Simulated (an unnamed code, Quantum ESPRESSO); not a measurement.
The system is BeAgF3, space group Pm-3m.

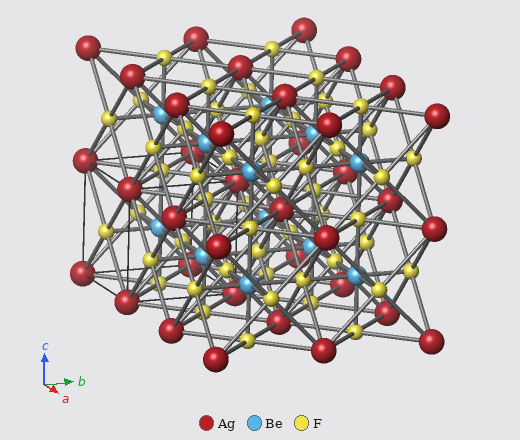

The structure (silver red, beryllium blue, fluorine yellow). 3×2×2 cells are drawn. Some periodic images of atoms are drawn too.

The structure is cubic, space group Pm-3m (No. 221). The conventional cell has a = 3.564 Å, b = 3.564 Å, c = 3.564 Å, α = 90.00°, β = 90.00°, γ = 90.00°. Ag has 12 F at 2.52 Å nearest. Be has 6 F at 1.78 Å nearest. F has 2 Be at 1.78 Å and 4 Ag at 2.52 Å nearest. Farther neighbours and most contacts between anions are not listed.

```
Ag Be F
1.0
     3.56375    0.00000    0.00000
     0.00000    3.56375    0.00000
     0.00000    0.00000    3.56375
Ag Be F
1 1 3
Direct
  0.00000 0.00000 0.00000
  0.50000 0.50000 0.50000
  0.50000 0.50000 0.00000
  0.50000 0.00000 0.50000
  0.00000 0.50000 0.50000
```

Level of theory: DFT LDA, scalar-relativistic, plane waves, PseudoDojo norm-conserving pseudopotentials, in the unnamed code. Run with cutoff 1197.3 eV, 8×8×8 k-mesh, fixed occupations.

Transverse modes; imaginary modes left out.

The structure was built from a prototype and need not be the compound's stable phase.

Question: Predict the infrared spectrum.

5 atoms give 12 optical modes at Γ; symmetry groups them and decides which can show, and 2 distinct lines are stronger than 1 % of the strongest. The crystal has an inversion centre, so only odd (u) modes absorb infrared light. The strongest infrared line lies at 424 cm⁻¹ (T1u), followed by 182 (T1u).

Infrared lines, with heights relative to the strongest:

```
position (cm⁻¹)  label  IR intensity ((D/Å)²/amu), degenerate modes summed, relative
            182    T1u                                                           8.0
            254    T2u                                                           0.0
            424    T1u                                                           100
```

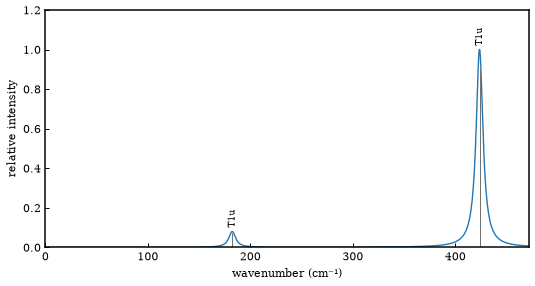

The infrared spectrum, broadened with Lorentzians of width 8 cm⁻¹; bars mark the lines.

The run (unnamed code, DFPT phonons and Raman tensors, LDA, BeAgF3, 5 atoms, k-mesh 8×8×8, cutoff 1197.3 eV) took 5.4 min on 4 threads of Arm Neoverse V1, shared host.

[Host names and launcher messages were left out of these logs when they were recorded.]

[Logs are printed without paths, hosts, clocks, repeated set-up lines and the standing remarks that a program may print on its own settings, such as how far it seeks lower states.]

[Hosts, paths, dates, database ids (printed as entryN), source tags and the programs' standing remarks are cut or masked in the printed files.]

[This study's Quantum ESPRESSO runs used a patched development version (8.0dev).]
